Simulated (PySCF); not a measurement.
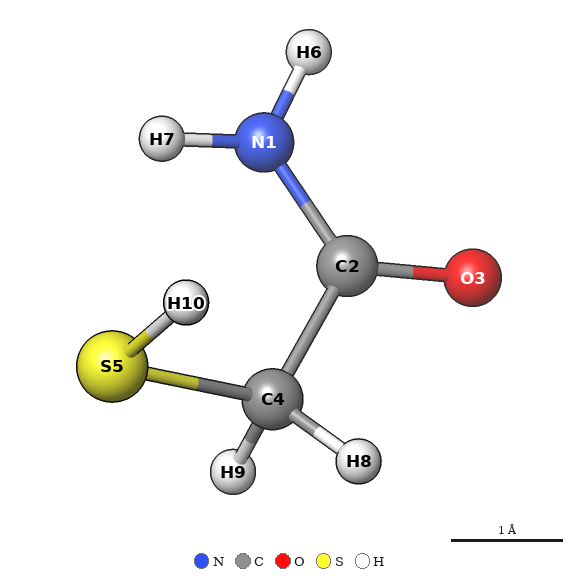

Numbered structure. Computed geometry: PBE0-D3(BJ)/def2-SVP optimisation. No frequency run is at hand to confirm it as a minimum.

List the bonds and their lengths.

```tsv
bond	length (Å)	order
N1–C2	1.350	single
N1–H6	1.011	single
N1–H7	1.013	single
C2–O3	1.213	double
C2–C4	1.527	single
C4–S5	1.816	single
C4–H8	1.098	single
C4–H9	1.102	single
S5–H10	1.351	single
```

Time and hardware: the PBE0-D3(BJ)/def2-SVP geometry optimisation behind this (10 atoms in its input) needed 33 s on one thread (processor not recorded).
